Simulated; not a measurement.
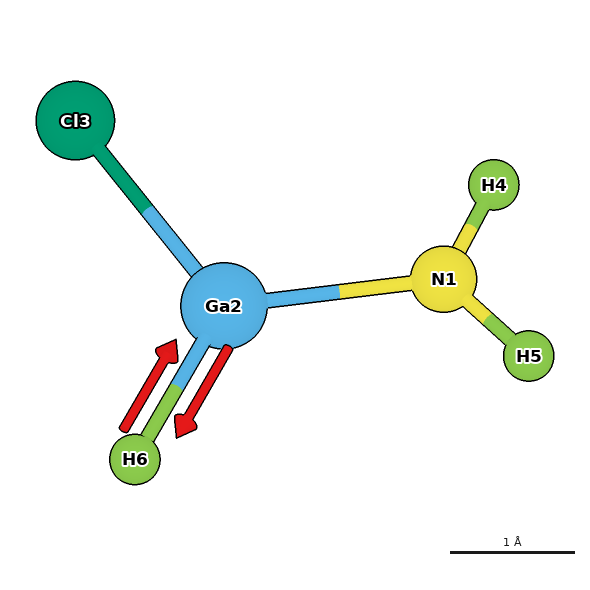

Arrows show the forces on the atoms, 0.7 Å of arrow for 1 eV/Å; forces under a tenth of the largest aren't drawn. Level of theory: PBE0-D4/def2-TZVP.

**Along which bond is the force strongest?**

Ga2–H6, now 1.663 Å: the forces pull its atoms together, so a first step downhill shortens it.

List the force components in the frame of the picture (x right, y up, z towards the viewer), in eV/Å.

| atom | Fx | Fy | Fz |
| --- | --- | --- | --- |
| N1 | 0.00 | 0.00 | 0.00 |
| Ga2 | −0.61 | −1.06 | 0.71 |
| Cl3 | 0.00 | 0.00 | 0.00 |
| H4 | 0.00 | 0.00 | 0.00 |
| H5 | 0.00 | 0.00 | 0.00 |
| H6 | 0.61 | 1.06 | −0.71 |

Time and hardware: the run behind this (6 atoms in its input) took 13 s of wall time on 2 threads (processor not recorded). The program was a development build.
